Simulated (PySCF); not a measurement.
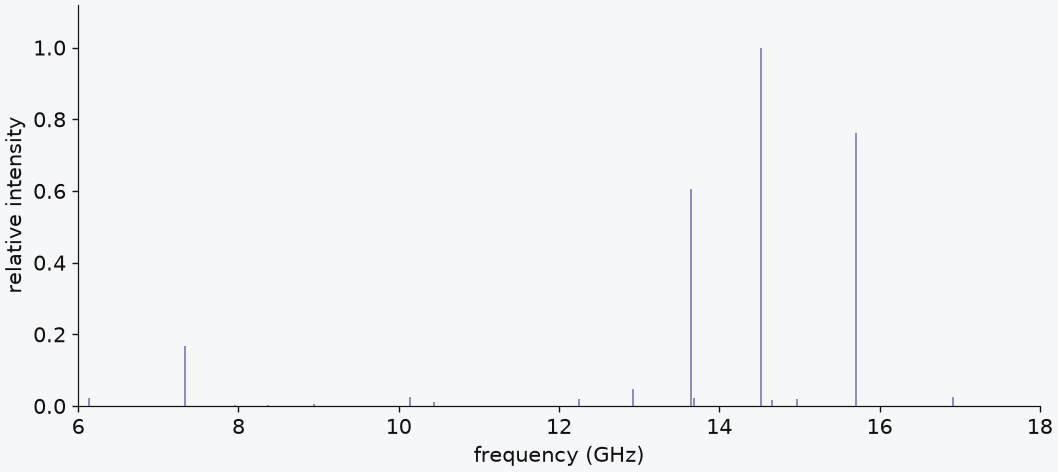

C₃H₈Ge, SMILES C1[CH2][GeH2][CH2]1, singlet. Simulated rotational absorption lines between 6 and 18 GHz at 2 K: rigid rotor with the equilibrium constants and dipole of one optimised conformer (PBE0-D3(BJ)/def2-SVP, PySCF), commonest isotopes; no centrifugal distortion, hyperfine structure, internal rotation or nuclear-spin weights; lines within 1 MHz of each other are summed.

Q: What are the rotational constants, and what kind of rotor is it?

A: Rotational constants A, B, C = 8.743, 4.181, 3.157 GHz; Ray's κ = −0.63, an asymmetric top on the prolate side.

Q: Which dipole components drive the lines?

A:
|μa|, |μb|, |μc| = 0.34, 0.00, 0.11 D; a-type lines carry 94 % of the intensity in this range.

Known limits of this run: coarse grid, loose stop and no frequency check, small forces are noise and the end may be a saddle.

The PBE0-D3(BJ)/def2-SVP geometry optimisation behind this (12 atoms in its input) took 32 s of wall time on one thread (processor not recorded).
